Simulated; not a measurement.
## CH₅BO: molecular dynamics (part 1 of 4)

System: CH₅BO.
Method: RKS r2SCANh/6-31G*.

It belongs to a series of runs on one base structure; here: dynamics from the highest image of the converged band. Figures and captions count atoms from 1; the log counts them from 0 in places.

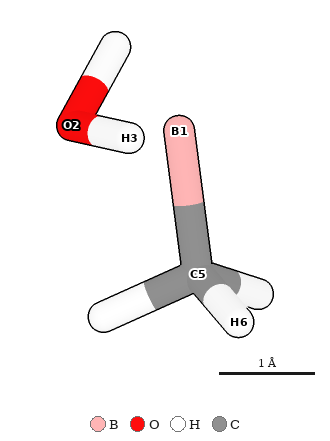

Fig. 1: The input geometry (stick view, seen at an oblique angle; atoms are numbered from 1 in the order of the input).

Input
```yaml
crystal:
  periodic: [false, false, false]
  atoms:
    - { symbol: B, position_ang: [0.241472, -0.12154, -0.622152] }
    - { symbol: O, position_ang: [0.437259, 0.28891, 1.242612] }
    - { symbol: H, position_ang: [0.224978, -0.536724, 1.714066] }
    - { symbol: H, position_ang: [1.199768, 0.000951, 0.496836] }
    - { symbol: C, position_ang: [-1.282224, -0.012909, -0.870936] }
    - { symbol: H, position_ang: [-1.839151, -0.686766, -0.204601] }
    - { symbol: H, position_ang: [-1.594433, 1.009467, -0.61334] }
    - { symbol: H, position_ang: [-1.564769, -0.22279, -1.906584] }
basis:
  gaussian: { orbitals: "6-31G*" }
hamiltonian:
  xc: r2scanh
md:
  timestep: 0.5
  n_steps: 200
  ensemble: nve
  temperature: 300.0
  initial_velocities: maxwell_boltzmann
  seed: 10628
```

Hardware: 1 thread of Arm Neoverse V2, 24 GiB of memory available, shared host.

Run as:
```bash
dft run input.yaml --threads 1 --pin off --max-ram 2048MiB --backend cpu --events-out ev --progress --plain --runs-dir out
```

What the program printed
```
Engine: dft, aarch64-unknown-linux-gnu
Functional definition: r2SCANh
  parameter a = 0.1
  parameter k0 = 0.174
  parameter k1 = 0.065
  parameter a1 = 4.9479
  exchange = (1 - a)*r2scan_x(k0 = k0, k1 = k1, a1 = a1) + a*exact_x
  correlation = r2scan_c
636 factors; integrals over basis functions are off by at most 4.3e-4 eV
mean field evaluation 1: about -3829.4106 eV, gradient 5.5e1 eV
mean field evaluation 2: about -3819.5360 eV, gradient 8.9e1 eV
mean field evaluation 4: about -3835.3435 eV, gradient 2.9e0 eV
mean field evaluation 8: about -3835.3589 eV, gradient 3.6e-2 eV
mean field -3835.35894372 eV, -140.9468414821 hartree, gradient 4.8e-5 eV, S^2 0.000000; 0 other end points of the search recorded, 0 dependent functions left out
the calculation of the forces begins
reference -3835.35894910 eV, -140.9468416798 hartree; 12, 12 occupied and 43, 43 virtual orbitals, 636 factors
md step     0: t =     0.00 fs  T =   300.0 K  F+E_penalty+E_count = -3835.35894372 eV  E_kin = 0.232668 eV  conserved = -3835.12627572 eV  (23 SCF iters)
these checks for a lower state are left out or cut short: starts, cluster_reference, orbital_swaps, neighbouring_geometries, increment
636 factors; integrals over basis functions are off by at most 4.3e-4 eV
mean field evaluation 16: about -3835.3564 eV, gradient 1.9e-3 eV
mean field -3835.35278258 eV, -140.9466150644 hartree, gradient 2.6e-5 eV, S^2 0.000000; 0 other end points of the search recorded, 0 dependent functions left out
the calculation of the forces begins
reference -3835.35278797 eV, -140.9466152625 hartree; 12, 12 occupied and 43, 43 virtual orbitals, 636 factors
md step     1: t =     0.50 fs  T =   292.3 K  F+E_penalty+E_count = -3835.35278258 eV  E_kin = 0.226675 eV  conserved = -3835.12610717 eV  (27 SCF iters)
[... from here on the SCF iterations and repeated set-up lines of each step are left out, up to the last step ...]
md step     2: t =     1.00 fs  T =   271.8 K  F+E_penalty+E_count = -3835.33656496 eV  E_kin = 0.210795 eV  conserved = -3835.12576957 eV  (28 SCF iters)
md step     3: t =     1.50 fs  T =   245.1 K  F+E_penalty+E_count = -3835.31546475 eV  E_kin = 0.190067 eV  conserved = -3835.12539797 eV  (27 SCF iters)
md step     4: t =     2.00 fs  T =   219.4 K  F+E_penalty+E_count = -3835.29529326 eV  E_kin = 0.170187 eV  conserved = -3835.12510624 eV  (29 SCF iters)
md step     5: t =     2.50 fs  T =   200.8 K  F+E_penalty+E_count = -3835.28066553 eV  E_kin = 0.155699 eV  conserved = -3835.12496647 eV  (28 SCF iters)
md step     6: t =     3.00 fs  T =   191.9 K  F+E_penalty+E_count = -3835.27381117 eV  E_kin = 0.148806 eV  conserved = -3835.12500529 eV  (29 SCF iters)
md step     7: t =     3.50 fs  T =   192.0 K  F+E_penalty+E_count = -3835.27413185 eV  E_kin = 0.148929 eV  conserved = -3835.12520333 eV  (28 SCF iters)
md step     8: t =     4.00 fs  T =   197.3 K  F+E_penalty+E_count = -3835.27852622 eV  E_kin = 0.153032 eV  conserved = -3835.12549440 eV  (28 SCF iters)
md step     9: t =     4.50 fs  T =   202.1 K  F+E_penalty+E_count = -3835.28247827 eV  E_kin = 0.156708 eV  conserved = -3835.12577068 eV  (29 SCF iters)
md step    10: t =     5.00 fs  T =   201.0 K  F+E_penalty+E_count = -3835.28178019 eV  E_kin = 0.155871 eV  conserved = -3835.12590889 eV  (29 SCF iters)
md step    11: t =     5.50 fs  T =   191.6 K  F+E_penalty+E_count = -3835.27443797 eV  E_kin = 0.148613 eV  conserved = -3835.12582533 eV  (29 SCF iters)
md step    12: t =     6.00 fs  T =   175.8 K  F+E_penalty+E_count = -3835.26189503 eV  E_kin = 0.136354 eV  conserved = -3835.12554062 eV  (28 SCF iters)
md step    13: t =     6.50 fs  T =   159.2 K  F+E_penalty+E_count = -3835.24863353 eV  E_kin = 0.123437 eV  conserved = -3835.12519668 eV  (28 SCF iters)
md step    14: t =     7.00 fs  T =   148.3 K  F+E_penalty+E_count = -3835.23997978 eV  E_kin = 0.115000 eV  conserved = -3835.12497933 eV  (28 SCF iters)
md step    15: t =     7.50 fs  T =   147.4 K  F+E_penalty+E_count = -3835.23930176 eV  E_kin = 0.114310 eV  conserved = -3835.12499146 eV  (29 SCF iters)
md step    16: t =     8.00 fs  T =   156.3 K  F+E_penalty+E_count = -3835.24644430 eV  E_kin = 0.121250 eV  conserved = -3835.12519423 eV  (25 SCF iters)
md step    17: t =     8.50 fs  T =   171.2 K  F+E_penalty+E_count = -3835.25827354 eV  E_kin = 0.132812 eV  conserved = -3835.12546152 eV  (27 SCF iters)
md step    18: t =     9.00 fs  T =   186.8 K  F+E_penalty+E_count = -3835.27057570 eV  E_kin = 0.144902 eV  conserved = -3835.12567388 eV  (28 SCF iters)
md step    19: t =     9.50 fs  T =   198.8 K  F+E_penalty+E_count = -3835.27992776 eV  E_kin = 0.154159 eV  conserved = -3835.12576906 eV  (27 SCF iters)
md step    20: t =    10.00 fs  T =   205.0 K  F+E_penalty+E_count = -3835.28472377 eV  E_kin = 0.158982 eV  conserved = -3835.12574190 eV  (27 SCF iters)
md step    21: t =    10.50 fs  T =   205.9 K  F+E_penalty+E_count = -3835.28529550 eV  E_kin = 0.159670 eV  conserved = -3835.12562538 eV  (27 SCF iters)
md step    22: t =    11.00 fs  T =   203.6 K  F+E_penalty+E_count = -3835.28340425 eV  E_kin = 0.157933 eV  conserved = -3835.12547174 eV  (28 SCF iters)
md step    23: t =    11.50 fs  T =   201.2 K  F+E_penalty+E_count = -3835.28141138 eV  E_kin = 0.156075 eV  conserved = -3835.12533643 eV  (28 SCF iters)
md step    24: t =    12.00 fs  T =   201.3 K  F+E_penalty+E_count = -3835.28140000 eV  E_kin = 0.156137 eV  conserved = -3835.12526284 eV  (28 SCF iters)
md step    25: t =    12.50 fs  T =   205.3 K  F+E_penalty+E_count = -3835.28450026 eV  E_kin = 0.159233 eV  conserved = -3835.12526769 eV  (29 SCF iters)
md step    26: t =    13.00 fs  T =   213.2 K  F+E_penalty+E_count = -3835.29064934 eV  E_kin = 0.165319 eV  conserved = -3835.12532987 eV  (28 SCF iters)
md step    27: t =    13.50 fs  T =   223.8 K  F+E_penalty+E_count = -3835.29895046 eV  E_kin = 0.173561 eV  conserved = -3835.12538913 eV  (29 SCF iters)
md step    28: t =    14.00 fs  T =   236.3 K  F+E_penalty+E_count = -3835.30861778 eV  E_kin = 0.183250 eV  conserved = -3835.12536777 eV  (28 SCF iters)
md step    29: t =    14.50 fs  T =   251.3 K  F+E_penalty+E_count = -3835.32014698 eV  E_kin = 0.194929 eV  conserved = -3835.12521823 eV  (29 SCF iters)
md step    30: t =    15.00 fs  T =   272.1 K  F+E_penalty+E_count = -3835.33597768 eV  E_kin = 0.211003 eV  conserved = -3835.12497460 eV  (27 SCF iters)
md step    31: t =    15.50 fs  T =   303.2 K  F+E_penalty+E_count = -3835.35992575 eV  E_kin = 0.235175 eV  conserved = -3835.12475061 eV  (28 SCF iters)
md step    32: t =    16.00 fs  T =   349.2 K  F+E_penalty+E_count = -3835.39548992 eV  E_kin = 0.270840 eV  conserved = -3835.12465021 eV  (27 SCF iters)
md step    33: t =    16.50 fs  T =   412.2 K  F+E_penalty+E_count = -3835.44436905 eV  E_kin = 0.319714 eV  conserved = -3835.12465509 eV  (27 SCF iters)
md step    34: t =    17.00 fs  T =   492.8 K  F+E_penalty+E_count = -3835.50677705 eV  E_kin = 0.382160 eV  conserved = -3835.12461737 eV  (27 SCF iters)
md step    35: t =    17.50 fs  T =   592.2 K  F+E_penalty+E_count = -3835.58364007 eV  E_kin = 0.459258 eV  conserved = -3835.12438236 eV  (25 SCF iters)
md step    36: t =    18.00 fs  T =   715.6 K  F+E_penalty+E_count = -3835.67891725 eV  E_kin = 0.554996 eV  conserved = -3835.12392172 eV  (27 SCF iters)
md step    37: t =    18.50 fs  T =   872.6 K  F+E_penalty+E_count = -3835.80009942 eV  E_kin = 0.676739 eV  conserved = -3835.12336090 eV  (28 SCF iters)
md step    38: t =    19.00 fs  T =  1074.8 K  F+E_penalty+E_count = -3835.95643717 eV  E_kin = 0.833537 eV  conserved = -3835.12290002 eV  (27 SCF iters)
md step    39: t =    19.50 fs  T =  1332.3 K  F+E_penalty+E_count = -3836.15600800 eV  E_kin = 1.033295 eV  conserved = -3835.12271251 eV  (26 SCF iters)
md step    40: t =    20.00 fs  T =  1650.7 K  F+E_penalty+E_count = -3836.40310925 eV  E_kin = 1.280215 eV  conserved = -3835.12289385 eV  (25 SCF iters)
md step    41: t =    20.50 fs  T =  2028.6 K  F+E_penalty+E_count = -3836.69678363 eV  E_kin = 1.573315 eV  conserved = -3835.12346862 eV  (28 SCF iters)
md step    42: t =    21.00 fs  T =  2457.5 K  F+E_penalty+E_count = -3837.03037898 eV  E_kin = 1.905941 eV  conserved = -3835.12443770 eV  (27 SCF iters)
md step    43: t =    21.50 fs  T =  2921.4 K  F+E_penalty+E_count = -3837.39156546 eV  E_kin = 2.265740 eV  conserved = -3835.12582580 eV  (27 SCF iters)
md step    44: t =    22.00 fs  T =  3397.1 K  F+E_penalty+E_count = -3837.76231321 eV  E_kin = 2.634663 eV  conserved = -3835.12765043 eV  (27 SCF iters)
md step    45: t =    22.50 fs  T =  3854.5 K  F+E_penalty+E_count = -3838.11921174 eV  E_kin = 2.989433 eV  conserved = -3835.12977866 eV  (26 SCF iters)
md step    46: t =    23.00 fs  T =  4260.4 K  F+E_penalty+E_count = -3838.43594424 eV  E_kin = 3.304222 eV  conserved = -3835.13172220 eV  (26 SCF iters)
md step    47: t =    23.50 fs  T =  4585.9 K  F+E_penalty+E_count = -3838.68956253 eV  E_kin = 3.556674 eV  conserved = -3835.13288899 eV  (26 SCF iters)
md step    48: t =    24.00 fs  T =  4814.9 K  F+E_penalty+E_count = -3838.86732662 eV  E_kin = 3.734215 eV  conserved = -3835.13311131 eV  (26 SCF iters)
md step    49: t =    24.50 fs  T =  4945.5 K  F+E_penalty+E_count = -3838.96824575 eV  E_kin = 3.835535 eV  conserved = -3835.13271118 eV  (26 SCF iters)
md step    50: t =    25.00 fs  T =  4985.4 K  F+E_penalty+E_count = -3838.99860029 eV  E_kin = 3.866455 eV  conserved = -3835.13214522 eV  (26 SCF iters)
md step    51: t =    25.50 fs  T =  4943.9 K  F+E_penalty+E_count = -3838.96593768 eV  E_kin = 3.834291 eV  conserved = -3835.13164673 eV  (26 SCF iters)
md step    52: t =    26.00 fs  T =  4828.6 K  F+E_penalty+E_count = -3838.87606930 eV  E_kin = 3.744860 eV  conserved = -3835.13120928 eV  (26 SCF iters)
md step    53: t =    26.50 fs  T =  4645.7 K  F+E_penalty+E_count = -3838.73372957 eV  E_kin = 3.603018 eV  conserved = -3835.13071161 eV  (27 SCF iters)
md step    54: t =    27.00 fs  T =  4403.0 K  F+E_penalty+E_count = -3838.54483752 eV  E_kin = 3.414767 eV  conserved = -3835.13007055 eV  (25 SCF iters)
md step    55: t =    27.50 fs  T =  4111.6 K  F+E_penalty+E_count = -3838.31805068 eV  E_kin = 3.188768 eV  conserved = -3835.12928230 eV  (27 SCF iters)
md step    56: t =    28.00 fs  T =  3786.3 K  F+E_penalty+E_count = -3838.06493494 eV  E_kin = 2.936538 eV  conserved = -3835.12839688 eV  (26 SCF iters)
md step    57: t =    28.50 fs  T =  3444.6 K  F+E_penalty+E_count = -3837.79902893 eV  E_kin = 2.671510 eV  conserved = -3835.12751937 eV  (26 SCF iters)
md step    58: t =    29.00 fs  T =  3104.2 K  F+E_penalty+E_count = -3837.53421257 eV  E_kin = 2.407489 eV  conserved = -3835.12672405 eV  (27 SCF iters)
md step    59: t =    29.50 fs  T =  2781.3 K  F+E_penalty+E_count = -3837.28316445 eV  E_kin = 2.157071 eV  conserved = -3835.12609297 eV  (26 SCF iters)
md step    60: t =    30.00 fs  T =  2489.1 K  F+E_penalty+E_count = -3837.05608950 eV  E_kin = 1.930482 eV  conserved = -3835.12560765 eV  (27 SCF iters)
md step    61: t =    30.50 fs  T =  2237.8 K  F+E_penalty+E_count = -3836.86072003 eV  E_kin = 1.735514 eV  conserved = -3835.12520588 eV  (27 SCF iters)
md step    62: t =    31.00 fs  T =  2035.2 K  F+E_penalty+E_count = -3836.70324684 eV  E_kin = 1.578442 eV  conserved = -3835.12480497 eV  (27 SCF iters)
md step    63: t =    31.50 fs  T =  1889.2 K  F+E_penalty+E_count = -3836.58955132 eV  E_kin = 1.465194 eV  conserved = -3835.12435734 eV  (27 SCF iters)
md step    64: t =    32.00 fs  T =  1807.8 K  F+E_penalty+E_count = -3836.52599092 eV  E_kin = 1.402094 eV  conserved = -3835.12389648 eV  (27 SCF iters)
md step    65: t =    32.50 fs  T =  1799.2 K  F+E_penalty+E_count = -3836.51896698 eV  E_kin = 1.395409 eV  conserved = -3835.12355815 eV  (27 SCF iters)
md step    66: t =    33.00 fs  T =  1868.9 K  F+E_penalty+E_count = -3836.57298816 eV  E_kin = 1.449446 eV  conserved = -3835.12354197 eV  (26 SCF iters)
md step    67: t =    33.50 fs  T =  2016.4 K  F+E_penalty+E_count = -3836.68784279 eV  E_kin = 1.563848 eV  conserved = -3835.12399523 eV  (26 SCF iters)
md step    68: t =    34.00 fs  T =  2232.8 K  F+E_penalty+E_count = -3836.85657000 eV  E_kin = 1.731692 eV  conserved = -3835.12487825 eV  (28 SCF iters)
md step    69: t =    34.50 fs  T =  2501.6 K  F+E_penalty+E_count = -3837.06611915 eV  E_kin = 1.940174 eV  conserved = -3835.12594473 eV  (27 SCF iters)
md step    70: t =    35.00 fs  T =  2803.2 K  F+E_penalty+E_count = -3837.30091295 eV  E_kin = 2.174023 eV  conserved = -3835.12689033 eV  (27 SCF iters)
md step    71: t =    35.50 fs  T =  3119.8 K  F+E_penalty+E_count = -3837.54718292 eV  E_kin = 2.419615 eV  conserved = -3835.12756761 eV  (27 SCF iters)
md step    72: t =    36.00 fs  T =  3439.0 K  F+E_penalty+E_count = -3837.79523411 eV  E_kin = 2.667179 eV  conserved = -3835.12805493 eV  (26 SCF iters)
md step    73: t =    36.50 fs  T =  3751.8 K  F+E_penalty+E_count = -3838.03840973 eV  E_kin = 2.909759 eV  conserved = -3835.12865083 eV  (24 SCF iters)
md step    74: t =    37.00 fs  T =  4047.5 K  F+E_penalty+E_count = -3838.26891823 eV  E_kin = 3.139079 eV  conserved = -3835.12983958 eV  (26 SCF iters)
md step    75: t =    37.50 fs  T =  4305.2 K  F+E_penalty+E_count = -3838.47121418 eV  E_kin = 3.338970 eV  conserved = -3835.13224434 eV  (23 SCF iters)
md step    76: t =    38.00 fs  T =  4484.2 K  F+E_penalty+E_count = -3838.61412063 eV  E_kin = 3.477786 eV  conserved = -3835.13633428 eV  (27 SCF iters)
md step    77: t =    38.50 fs  T =  4519.0 K  F+E_penalty+E_count = -3838.64630801 eV  E_kin = 3.504726 eV  conserved = -3835.14158165 eV  (26 SCF iters)
md step    78: t =    39.00 fs  T =  4337.0 K  F+E_penalty+E_count = -3838.50818580 eV  E_kin = 3.363590 eV  conserved = -3835.14459626 eV  (24 SCF iters)
md step    79: t =    39.50 fs  T =  3927.2 K  F+E_penalty+E_count = -3838.18417845 eV  E_kin = 3.045760 eV  conserved = -3835.13841842 eV  (24 SCF iters)
md step    80: t =    40.00 fs  T =  3445.2 K  F+E_penalty+E_count = -3837.79276987 eV  E_kin = 2.671943 eV  conserved = -3835.12082710 eV  (23 SCF iters)
md step    81: t =    40.50 fs  T =  3200.7 K  F+E_penalty+E_count = -3837.59096816 eV  E_kin = 2.482308 eV  conserved = -3835.10866033 eV  (27 SCF iters)
md step    82: t =    41.00 fs  T =  3378.5 K  F+E_penalty+E_count = -3837.74005213 eV  E_kin = 2.620215 eV  conserved = -3835.11983722 eV  (27 SCF iters)
md step    83: t =    41.50 fs  T =  3801.9 K  F+E_penalty+E_count = -3838.08834285 eV  E_kin = 2.948572 eV  conserved = -3835.13977069 eV  (27 SCF iters)
md step    84: t =    42.00 fs  T =  4130.1 K  F+E_penalty+E_count = -3838.35094099 eV  E_kin = 3.203178 eV  conserved = -3835.14776330 eV  (26 SCF iters)
md step    85: t =    42.50 fs  T =  4180.0 K  F+E_penalty+E_count = -3838.38578955 eV  E_kin = 3.241802 eV  conserved = -3835.14398736 eV  (26 SCF iters)
md step    86: t =    43.00 fs  T =  3972.4 K  F+E_penalty+E_count = -3838.21754271 eV  E_kin = 3.080830 eV  conserved = -3835.13671300 eV  (25 SCF iters)
md step    87: t =    43.50 fs  T =  3613.5 K  F+E_penalty+E_count = -3837.93317736 eV  E_kin = 2.802460 eV  conserved = -3835.13071773 eV  (26 SCF iters)
md step    88: t =    44.00 fs  T =  3202.6 K  F+E_penalty+E_count = -3837.61079165 eV  E_kin = 2.483812 eV  conserved = -3835.12697936 eV  (27 SCF iters)
md step    89: t =    44.50 fs  T =  2805.5 K  F+E_penalty+E_count = -3837.30074155 eV  E_kin = 2.175804 eV  conserved = -3835.12493782 eV  (26 SCF iters)
md step    90: t =    45.00 fs  T =  2458.8 K  F+E_penalty+E_count = -3837.03085123 eV  E_kin = 1.906976 eV  conserved = -3835.12387549 eV  (27 SCF iters)
md step    91: t =    45.50 fs  T =  2182.0 K  F+E_penalty+E_count = -3836.81560290 eV  E_kin = 1.692267 eV  conserved = -3835.12333571 eV  (27 SCF iters)
md step    92: t =    46.00 fs  T =  1984.6 K  F+E_penalty+E_count = -3836.66229007 eV  E_kin = 1.539179 eV  conserved = -3835.12311151 eV  (24 SCF iters)
md step    93: t =    46.50 fs  T =  1870.5 K  F+E_penalty+E_count = -3836.57379519 eV  E_kin = 1.450660 eV  conserved = -3835.12313537 eV  (27 SCF iters)
md step    94: t =    47.00 fs  T =  1838.7 K  F+E_penalty+E_count = -3836.54939682 eV  E_kin = 1.426000 eV  conserved = -3835.12339729 eV  (27 SCF iters)
md step    95: t =    47.50 fs  T =  1883.7 K  F+E_penalty+E_count = -3836.58479235 eV  E_kin = 1.460899 eV  conserved = -3835.12389374 eV  (27 SCF iters)
md step    96: t =    48.00 fs  T =  1995.3 K  F+E_penalty+E_count = -3836.67207821 eV  E_kin = 1.547477 eV  conserved = -3835.12460167 eV  (27 SCF iters)
md step    97: t =    48.50 fs  T =  2159.3 K  F+E_penalty+E_count = -3836.80012944 eV  E_kin = 1.674678 eV  conserved = -3835.12545173 eV  (27 SCF iters)
md step    98: t =    49.00 fs  T =  2358.8 K  F+E_penalty+E_count = -3836.95572375 eV  E_kin = 1.829405 eV  conserved = -3835.12631839 eV  (27 SCF iters)
md step    99: t =    49.50 fs  T =  2576.9 K  F+E_penalty+E_count = -3837.12557556 eV  E_kin = 1.998547 eV  conserved = -3835.12702847 eV  (27 SCF iters)
md step   100: t =    50.00 fs  T =  2800.0 K  F+E_penalty+E_count = -3837.29899979 eV  E_kin = 2.171562 eV  conserved = -3835.12743745 eV  (27 SCF iters)
md step   101: t =    50.50 fs  T =  3020.4 K  F+E_penalty+E_count = -3837.47007418 eV  E_kin = 2.342540 eV  conserved = -3835.12753421 eV  (27 SCF iters)
md step   102: t =    51.00 fs  T =  3236.6 K  F+E_penalty+E_count = -3837.63771127 eV  E_kin = 2.510196 eV  conserved = -3835.12751502 eV  (26 SCF iters)
md step   103: t =    51.50 fs  T =  3449.0 K  F+E_penalty+E_count = -3837.80263211 eV  E_kin = 2.674924 eV  conserved = -3835.12770839 eV  (27 SCF iters)
md step   104: t =    52.00 fs  T =  3654.6 K  F+E_penalty+E_count = -3837.96262940 eV  E_kin = 2.834347 eV  conserved = -3835.12828205 eV  (27 SCF iters)
md step   105: t =    52.50 fs  T =  3843.8 K  F+E_penalty+E_count = -3838.11019979 eV  E_kin = 2.981131 eV  conserved = -3835.12906833 eV  (28 SCF iters)
md step   106: t =    53.00 fs  T =  4003.9 K  F+E_penalty+E_count = -3838.23504204 eV  E_kin = 3.105300 eV  conserved = -3835.12974224 eV  (28 SCF iters)
md step   107: t =    53.50 fs  T =  4124.7 K  F+E_penalty+E_count = -3838.32904796 eV  E_kin = 3.198922 eV  conserved = -3835.13012612 eV  (24 SCF iters)
md step   108: t =    54.00 fs  T =  4201.5 K  F+E_penalty+E_count = -3838.38899985 eV  E_kin = 3.258528 eV  conserved = -3835.13047152 eV  (24 SCF iters)
```

Run time: the r2SCANh/6-31G* dynamics run behind this (8 atoms in its input) took 6.2 min of wall time on one thread of Arm Neoverse V2. The machine was shared, and the program was a development build.
